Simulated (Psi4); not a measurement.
# LiCl (SMILES [Li][Cl]): levels of theory compared

Aim: a comparison of 3 runs (B2PLYP/cc-pVTZ, CAM-B3LYP/cc-pVTZ, wB97M-V/cc-pVTZ) of LiCl. 

The calculation is run with Psi4 1.11.

2 further runs of the same task are left out: 2 that didn't finish.

## 1. The molecule

LiCl: 2 atoms, total charge 0, spin state singlet. As SMILES, `[Li][Cl]`. The Li1–Cl2 distance was set to 3.625 Å, away from the relaxed value.

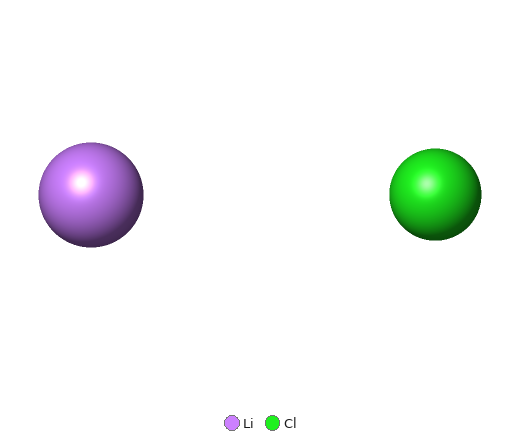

Viewed from a chosen angle; lithium purple, chlorine green.

## 2. The energy at B2PLYP/cc-pVTZ (density fitting for correlation) (run 1)

The input, calc.in:

```
memory 2200 MB

molecule {
  0 1
  Li
  Cl 1 3.6248
  symmetry c1
}

set {
  puream true
  e_convergence 1e-09
  d_convergence 1e-08
  scf_type pk
  dft_radial_points 99
  dft_spherical_points 590
  num_frozen_docc 5
}

energy("b2plyp/cc-pVTZ")
print_variables()
```

Launch:

```
$ psi4 -i calc.in -o calc.out -n 1
```

calc.out:

```text
[...]
  Running in c1 symmetry.
[...]
  Nuclear repulsion =    7.445386709382587
[...]
  Multiplicity = 1
[...]
  Nalpha       = 10
  Nbeta        = 10
[...]
    Number of basis functions: 64
[...]
   @RKS iter   1:  -467.43628389679708   -3.13880e-01   5.56896e-03 DIIS/ADIIS
[...]
   @RKS iter  10:  -467.51825702430909   -2.04068e-11   8.01223e-09 DIIS
[...]
    Orbital Energies [Eh]
    ---------------------
    Doubly Occupied:
       1A   -102.759916     2A     -9.748144     3A     -7.385562
       4A     -7.383908     5A     -7.383908     6A     -2.353031
       7A     -0.740765     8A     -0.235524     9A     -0.230739
      10A     -0.230739
[...]
  @RKS Final Energy:  -467.51825702430909
   => Energetics <=
    Nuclear Repulsion Energy =              7.4453867093825874
    One-Electron Energy =                -662.7780141376090342
    Two-Electron Energy =                 202.1745964812216982
    DFT Exchange-Correlation Energy =     -14.3602260773043078
    Empirical Dispersion Energy =           0.0000000000000000
    VV10 Nonlocal Energy =                  0.0000000000000000
    Total Energy =                       -467.5182570243091504
[...]
 Multipole Moments:
 ------------------------------------------------------------------------------------
     Multipole            Electronic (a.u.)      Nuclear  (a.u.)        Total (a.u.)
 ------------------------------------------------------------------------------------
 L = 1.  Multiply by 2.5417464519 to convert [e a0] to [Debye]
 Dipole X            :         -0.0000000            0.0000000           -0.0000000
 Dipole Y            :          0.0000000            0.0000000            0.0000000
 Dipole Z            :         -8.0186712            2.3437485           -5.6749227
 Magnitude           :                                                    5.6749227
[...]
```

Run time: 14 s. Hardware: 1 thread of Intel Xeon at 2.50GHz (Skylake/Cascade Lake), shared host; peak memory 0.65 GiB.

## 3. The energy at CAM-B3LYP/cc-pVTZ (run 2)

The input, input.in:

```
memory 2200 mb

molecule {
  0 1
  Li     2.228328    -0.795876     1.120066
  Cl    -0.857060     0.306110    -0.430800
  units angstrom
  symmetry c1
}

set basis cc-pVTZ
set puream true
set e_convergence 1e-09
set d_convergence 1e-08
set scf_type pk
set dft_radial_points 99
set dft_spherical_points 590

energy_value, wavefunction = energy("cam-b3lyp", return_wfn=True)
oeprop(wavefunction, "MAYER_INDICES", "QUADRUPOLE", "DIPOLE")
print_variables()
```

Launch:

```
$ psi4 -i input.in -o input.out -n 1
```

input.out:

```text
[...]
  Running in c1 symmetry.
[...]
  Nuclear repulsion =    7.445385982733059
[...]
  Multiplicity = 1
[...]
  Nalpha       = 10
  Nbeta        = 10
[...]
    Number of basis functions: 64
[...]
   @RKS iter   1:  -467.63302367941247   -3.01125e-01   6.15535e-03 DIIS/ADIIS
[...]
   @RKS iter  11:  -467.72842746744436   -4.43379e-12   2.48990e-09 DIIS
[...]
  @RKS Final Energy:  -467.72842746744436
   => Energetics <=
    Nuclear Repulsion Energy =              7.4453859827330593
    One-Electron Energy =                -662.7201960942418282
    Two-Electron Energy =                 210.4876149745259681
    DFT Exchange-Correlation Energy =     -22.9412323304615917
    Empirical Dispersion Energy =           0.0000000000000000
    VV10 Nonlocal Energy =                  0.0000000000000000
    Total Energy =                       -467.7284274674443623
[...]
 Multipole Moments:
 ------------------------------------------------------------------------------------
     Multipole            Electronic (a.u.)      Nuclear  (a.u.)        Total (a.u.)
 ------------------------------------------------------------------------------------
 L = 1.  Multiply by 2.5417464519 to convert [e a0] to [Debye]
 Dipole X            :          0.0000000           -0.0000000            0.0000000
 Dipole Y            :         -0.0000000            0.0000000           -0.0000000
 Dipole Z            :          7.9290176           -2.3437487            5.5852689
 Magnitude           :                                                    5.5852689
 L = 2.  Multiply by 1.3450342976 to convert [e a0^2] to [Debye ang]
 Quadrupole XX       :        -12.7507129            0.0000000          -12.7507129
 Quadrupole XY       :         -0.0000000           -0.0000000           -0.0000000
[...]
```

Wall time 29 s (1 thread of Intel Xeon at 2.50GHz (Skylake/Cascade Lake), shared host); peak memory 0.66 GiB.

## 4. The energy at wB97M-V/cc-pVTZ (run 3)

The input, input.json:

```json
{
 "schema_name": "qcschema_input",
 "schema_version": 1,
 "molecule": {
  "schema_name": "qcschema_molecule",
  "schema_version": 2,
  "symbols": ["Li", "Cl"],
  "geometry": [4.21092964, -1.50398767, 2.11661798, -1.61960867, 0.57846406, -0.81409401],
  "molecular_charge": 0,
  "molecular_multiplicity": 1,
  "fix_symmetry": "c1"
 },
 "driver": "energy",
 "model": {
  "method": "wb97m-v",
  "basis": "cc-pVTZ"
 },
 "keywords": {
  "puream": true,
  "e_convergence": 1e-09,
  "d_convergence": 1e-08,
  "scf_type": "pk",
  "dft_radial_points": 99,
  "dft_spherical_points": 590
 }
}
```

Launch:

```
$ psi4 --qcschema input.json -n 1 --memory 2200MB
```

stdout:

```text
[...]
  Running in c1 symmetry.
[...]
  Nuclear repulsion =    7.445385988187843
[...]
  Multiplicity = 1
[...]
  Nalpha       = 10
  Nbeta        = 10
[...]
    Number of basis functions: 64
[...]
   @RKS iter   1:  -467.61066365165874   -3.48890e-01   5.74968e-03 DIIS/ADIIS
[...]
   @RKS iter  11:  -467.69816220316034   -7.61702e-12   4.48493e-09 DIIS
[...]
    Orbital Energies [Eh]
    ---------------------
    Doubly Occupied:
       1A   -101.721492     2A     -9.479108     3A     -7.180150
       4A     -7.177791     5A     -7.177791     6A     -2.284610
       7A     -0.752536     8A     -0.278563     9A     -0.272875
      10A     -0.272875
[...]
  @RKS Final Energy:  -467.69816220316034
   => Energetics <=
    Nuclear Repulsion Energy =              7.4453859881878426
    One-Electron Energy =                -662.6842115251868108
    Two-Electron Energy =                 210.5248954525777094
    DFT Exchange-Correlation Energy =     -23.0694153702025737
    Empirical Dispersion Energy =           0.0000000000000000
    VV10 Nonlocal Energy =                  0.0851832514635214
    Total Energy =                       -467.6981622031603365
[...]
 Multipole Moments:
 ------------------------------------------------------------------------------------
     Multipole            Electronic (a.u.)      Nuclear  (a.u.)        Total (a.u.)
 ------------------------------------------------------------------------------------
 L = 1.  Multiply by 2.5417464519 to convert [e a0] to [Debye]
 Dipole X            :         -0.0000000            0.0000000           -0.0000000
 Dipole Y            :          0.0000000           -0.0000000            0.0000000
 Dipole Z            :          7.9374549           -2.3437487            5.5937062
 Magnitude           :                                                    5.5937062
[...]
```

The result, in JSON:

```text
{
 "driver": "energy",
 "model": {
  "method": "wb97m-v",
  "basis": "cc-pVTZ"
 },
 "success": true,
 "return_result": -467.69816220316034,
 "properties": {
  "calcinfo_nbasis": 64,
  "calcinfo_nmo": 64,
  "calcinfo_nalpha": 10,
  "calcinfo_nbeta": 10,
  "calcinfo_natom": 2,
  "nuclear_repulsion_energy": 7.445385988187843,
  "return_energy": -467.69816220316034,
  "scf_one_electron_energy": -662.6842115251868,
  "scf_two_electron_energy": 210.5248954525777,
  "scf_vv10_energy": 0.08518325146352138,
  "scf_xc_energy": -23.069415370202574,
  "scf_dipole_moment": [-2.3269186189817768e-14, 3.3092720424258607e-15, 5.59370622637957],
  "scf_total_energy": -467.69816220316034,
  "scf_iterations": 11
 }
}
```

Wall time 45 s (1 thread of Intel Xeon at 2.50GHz (Skylake/Cascade Lake), shared host); peak memory 0.94 GiB.

## 5. The series

```
run                                             level  fitting correlation  frozen core orbitals  energy (Eh)  HOMO energy (eV)  LUMO energy (eV)  HOMO–LUMO gap (eV)  wall time
  1  B2PLYP/cc-pVTZ (density fitting for correlation)      density fitting                     5  -467.588029             -6.28             -2.51                3.77       14 s
  2                                 CAM-B3LYP/cc-pVTZ                    –                     0  -467.728427             -6.54             -2.48                4.05       29 s
  3                                   wB97M-V/cc-pVTZ                    –                     0  -467.698162             -7.43             -2.27                5.16       45 s
```

## 6. Results

| quantity | value |
| --- | --- |
| run 3: total energy | -467.69816 Eh |
| run 3: dipole moment | 14.22 D |
| run 3: HOMO energy | -7.43 eV |
| run 3: LUMO energy | -2.27 eV |
| run 3: HOMO–LUMO gap | 5.16 eV |

**Reading.** The HOMO–LUMO gap runs from 3.77 eV (B2PLYP/cc-pVTZ) to 5.16 eV (wB97M-V/cc-pVTZ). A double hybrid's value is that of its SCF part. Totals of different functionals can't be ranked against each other. All runs together took 88 s, the longest 45 s.
